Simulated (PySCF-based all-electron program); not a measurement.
```xyz
10
charge 0, multiplicity 1
Co    0.0000    0.0000    0.0000
H     0.0000    0.0000    1.3383
C     0.0000    0.0000   -1.7850
C     1.7614    0.0000    0.2632
C    -0.8807    1.5254    0.2632
C    -0.8807   -1.5254    0.2632
O     0.0000    0.0000   -2.9350
O     2.8998    0.0000    0.4334
O    -1.4499    2.5113    0.4334
O    -1.4499   -2.5113    0.4334
```

Geometry: a fixed input geometry, not necessarily a minimum.

Work out the structure from the coordinates.

The molecule is C₄HCoO₄. Coordination: 1 Co trigonal bipyramidal; 4 C linear.

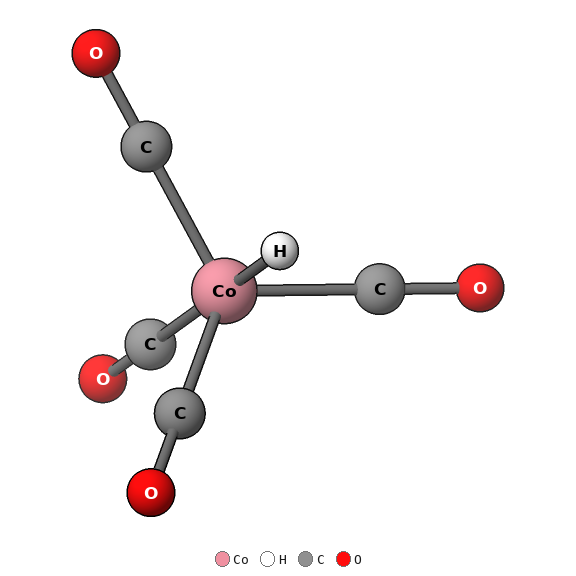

Source: calculation with PySCF-based all-electron program.
